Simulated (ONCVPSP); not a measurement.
# Pseudopotential generation for Zr

System: zirconium (Zr, Z = 40), core [Ar] 3d10, reference valence 4s2 4p6 4d2 5s2, valence charge 12.
Method: ONCV potential, PBEsol, fully relativistic, made with ONCVPSP 4.0.1.

**The input**
```
# ATOM AND REFERENCE CONFIGURATION
# atsym  z   nc   nv     iexc    psfile
  Zr 40.00    6    4  -116133      upf
#
#   n    l    f
    1    0    2.00
    2    0    2.00
    2    1    6.00
    3    0    2.00
    3    1    6.00
    3    2   10.00
    4    0    2.00
    4    1    6.00
    4    2    2.00
    5    0    2.00
#
# PSEUDOPOTENTIAL AND OPTIMIZATION
# lmax
    2
#
#   l,   rc,      ep,       ncon, nbas, qcut
    0    2.30    0.00    4    9    5.80
    1    1.25    0.00    4    7    6.10
    2    0.45    0.00    4    7   25.00
#
# LOCAL POTENTIAL
# lloc, lpopt,  rc(5),   dvloc0
    4    5    0.35    0.00
#
# VANDERBILT-KLEINMAN-BYLANDER PROJECTORs
# l, nproj, debl
    0    2    2.20
    1    2    1.70
    2    2    0.40
#
# MODEL CORE CHARGE
# icmod, fcfact, rcfact
    0    0.00    0.00
#
# LOG DERIVATIVE ANALYSIS
# epsh1, epsh2, depsh
   -4.00    5.00    0.02
#
# OUTPUT GRID
# rlmax, drl
    6.00    0.01
#
# TEST CONFIGURATIONS
# ncnf
    4
# nvcnf
#   n    l    f
    4
    4    0    2.00
    4    1    6.00
    4    2    2.00
    5    0    1.00
#
    4
    4    0    2.00
    4    1    6.00
    4    2    2.00
    5    0    0.00
#
    4
    4    0    2.00
    4    1    6.00
    4    2    1.00
    5    0    0.00
#
    5
    4    0    2.00
    4    1    6.00
    4    2    2.00
    5    0    0.00
    5    1    1.00
#
```

Hardware: 1 CPU thread, shared host.

Command:
```bash
oncvpspr.x < Zr.dat > Zr.out
```

**Output (extracts)**
```
ONCVPSP  (Optimized Norm-Conservinng Vanderbilt PSeudopotential)
relativistic version 4.0.1

#   n    l    f        energy (Ha)
    1    0    2.00    -6.5434039D+02
    2    0    2.00    -9.0653910D+01
    2    1    6.00    -7.9848216D+01    -8.3000190D+01
    3    0    2.00    -1.4847339D+01
    3    1    6.00    -1.1496894D+01    -1.1998974D+01
    3    2   10.00    -6.3790392D+00    -6.4707922D+00
    4    0    2.00    -2.0003205D+00
    4    1    6.00    -1.1704473D+00    -1.2359682D+00
    4    2    2.00    -1.3086286D-01    -1.3560408D-01
    5    0    2.00    -1.6406212D-01

Reference configufation results
  iterations    22
  all-electron total energy (Ha)   -3.59690745D+03

Begin loop to  construct optimized pseudo wave functions
and semi-local pseudopoentials for all angular momenta

Calculating optimized projector #   1

 for l=   0

    Fraction of norm inside rc  0.983237
    Optimizing pswf for qcut=   5.79 a_B^-1,  ecut=  16.78 Ha
    Residual kinetic energy error=  1.52D-07 Ha

    Energy error per electron        Cutoff
         Ha          eV             Ha
         0.01000     0.27211        3.63
         0.00100     0.02721        8.70
         0.00010     0.00272       11.71
         0.00001     0.00027       13.73

Calculating optimized projector #   2

 for l=   0

    Fraction of norm inside rc  0.114788
    Optimizing pswf for qcut=   5.79 a_B^-1,  ecut=  16.78 Ha
    Residual kinetic energy error=  6.65D-07 Ha

    Energy error per electron        Cutoff
         Ha          eV             Ha
         0.01000     0.27211        2.99
         0.00100     0.02721        8.50
         0.00010     0.00272       12.10
         0.00001     0.00027       14.39

   Wellstate for l =  1  n =  5 kap= -2
     eigenvalue =   0.5296
     asymptotic potential =   1.0296
     half-point radius =  3.0795

Calculating optimized projector #   1

 for l=   1

    Fraction of norm inside rc  0.436847
    Optimizing pswf for qcut=   6.12 a_B^-1,  ecut=  18.71 Ha
    Residual kinetic energy error=  5.14D-03 Ha

    Energy error per electron        Cutoff
         Ha          eV             Ha
         0.01000     0.27211       15.86
         0.00100     0.02721       43.34
         0.00010     0.00272       85.94
         0.00001     0.00027       99.40

Calculating optimized projector #   2

 for l=   1

    Fraction of norm inside rc  0.099733
    Optimizing pswf for qcut=   6.12 a_B^-1,  ecut=  18.71 Ha
    Residual kinetic energy error=  2.44D-03 Ha

    Energy error per electron        Cutoff
         Ha          eV             Ha
         0.01000     0.27211        8.00
         0.00100     0.02721       26.61
         0.00010     0.00272      113.68
         0.00001     0.00027      134.99

   Wellstate for l =  1  n =  5 kap=  1
     eigenvalue =   0.4640

Calculating optimized projector #   1

 for l=   1

    Fraction of norm inside rc  0.462703
    Optimizing pswf for qcut=   6.12 a_B^-1,  ecut=  18.71 Ha
    Residual kinetic energy error=  5.80D-03 Ha

    Energy error per electron        Cutoff
         Ha          eV             Ha
         0.01000     0.27211       16.14
         0.00100     0.02721       56.69
         0.00010     0.00272       88.14
         0.00001     0.00027      101.99

Calculating optimized projector #   2

 for l=   1

    Fraction of norm inside rc  0.100444
    Optimizing pswf for qcut=   6.12 a_B^-1,  ecut=  18.71 Ha
    Residual kinetic energy error=  2.57D-03 Ha

    Energy error per electron        Cutoff
         Ha          eV             Ha
         0.01000     0.27211        8.04
         0.00100     0.02721       23.86
         0.00010     0.00272      109.49
         0.00001     0.00027      133.66

   Wellstate for l =  2  n =  5 kap= -3
     eigenvalue =   0.2691
     asymptotic potential =   0.7691
     half-point radius =  8.0997

Calculating optimized projector #   1

 for l=   2

    Fraction of norm inside rc  0.021800
    Optimizing pswf for qcut=  25.01 a_B^-1,  ecut= 312.69 Ha
    Residual kinetic energy error=  8.02D-04 Ha

    Energy error per electron        Cutoff
         Ha          eV             Ha
         0.01000     0.27211      239.04
         0.00100     0.02721      304.91
         0.00010     0.00272      761.17
         0.00001     0.00027      912.17

Calculating optimized projector #   2

 for l=   2

    Fraction of norm inside rc  0.007153
    Optimizing pswf for qcut=  25.01 a_B^-1,  ecut= 312.69 Ha
    Residual kinetic energy error=  2.02D-04 Ha

    Energy error per electron        Cutoff
         Ha          eV             Ha
         0.01000     0.27211      196.39
         0.00100     0.02721      266.36
         0.00010     0.00272      462.48
         0.00001     0.00027     1137.53

   Wellstate for l =  2  n =  5 kap=  2
     eigenvalue =   0.2644

Calculating optimized projector #   1

 for l=   2

    Fraction of norm inside rc  0.022143
    Optimizing pswf for qcut=  25.01 a_B^-1,  ecut= 312.69 Ha
    Residual kinetic energy error=  8.57D-04 Ha

    Energy error per electron        Cutoff
         Ha          eV             Ha
         0.01000     0.27211      240.78
         0.00100     0.02721      307.25
         0.00010     0.00272      766.65
         0.00001     0.00027      915.84

Calculating optimized projector #   2

 for l=   2

    Fraction of norm inside rc  0.007071
    Optimizing pswf for qcut=  25.01 a_B^-1,  ecut= 312.69 Ha
    Residual kinetic energy error=  2.10D-04 Ha

    Energy error per electron        Cutoff
         Ha          eV             Ha
         0.01000     0.27211      197.54
         0.00100     0.02721      267.21
         0.00010     0.00272      470.70
         0.00001     0.00027     1141.34

Construct Vanderbilt / Kleinmman-Bylander projectors

B matrix Hermiticity error, ll=  0  kap= -1
   1   2    1.3522D-04

  Orthonormal projector coefficients  3.5750E+01  1.0521E+00

B matrix Hermiticity error, ll=  1  kap= -2
   1   2    1.9144D-04

  Orthonormal projector coefficients  2.3121E+01  3.2438E+00

B matrix Hermiticity error, ll=  1  kap=  1
   1   2    2.0306D-04

  Orthonormal projector coefficients  2.3199E+01  2.8950E+00

B matrix Hermiticity error, ll=  2  kap= -3
   1   2    1.2659D-05

  Orthonormal projector coefficients -5.1941E+02 -1.9969E+01

B matrix Hermiticity error, ll=  2  kap=  2
   1   2    1.2865D-05

  Orthonormal projector coefficients -5.2087E+02 -2.0434E+01
oncvpsp_r: lschvkbb convergence ERROR, n= 3  l= 2
```

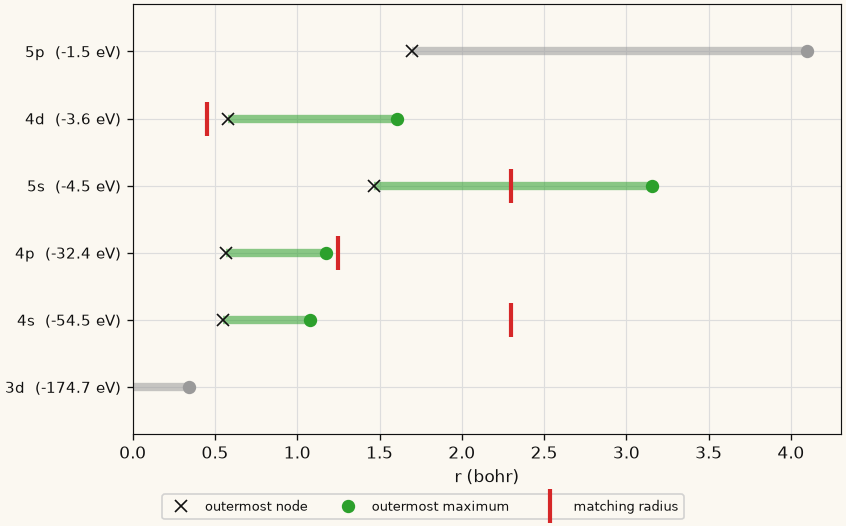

*Outer shells of the all-electron reference atom: each bar runs from the outermost node (or the nucleus) to the outermost maximum of u(r); the tick is the radius chosen for the pseudo-wave. Shells without a tick have no pseudo-wave of their own. Levels, nodes and maxima are from ld1.x, scalar-relativistic.*

- Radii against the shells: 4s: 2.30 bohr, outside the maximum; 4p: 1.25 bohr, outside the maximum; 5s: 2.30 bohr, between node and maximum; 4d: 0.45 bohr, inside the outermost node.

**What the run reported**

- outcome: ended with an error
- wall time: 3.8 s

**What went wrong**

The generator stopped with the message “oncvpsp_r: lschvkbb convergence ERROR, n= 3 l= 2”. In words: the bound-state solver with the separable projectors failed. The 4d radius (0.450 bohr) lies inside the outermost all-electron node (0.581 bohr). It was at work on the d channel when it stopped.
